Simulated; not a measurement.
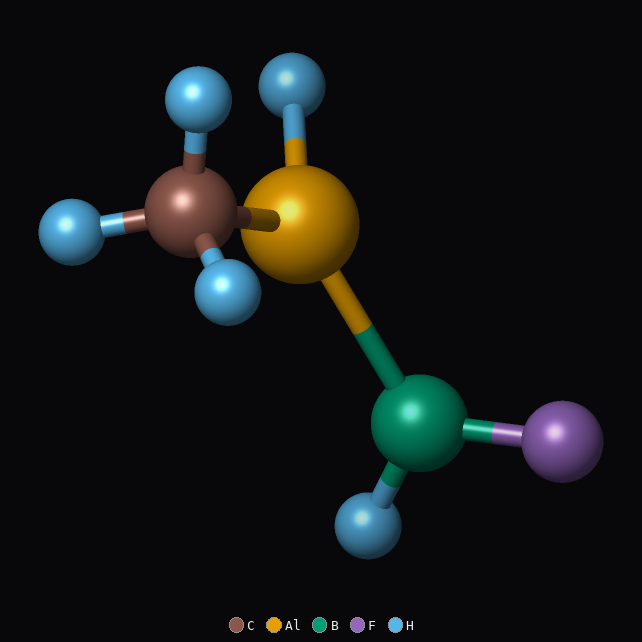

The geometry was computed by an optimisation with PBE0-D4/def2-TZVP. No frequency run is at hand to confirm it as a minimum. Level of theory: RKS PBE-D4/def2-TZVPP.

What does the calculation give?

The species is CH₅AlBF.
- dispersion correction: −12.0 kJ/mol

Timing: a run of the PBE-D4/def2-TZVPP calculation behind this (9 atoms in its input) took 1.2 s on 2 threads of Intel Xeon 6975P-C. The host was shared, and the program was a development build.
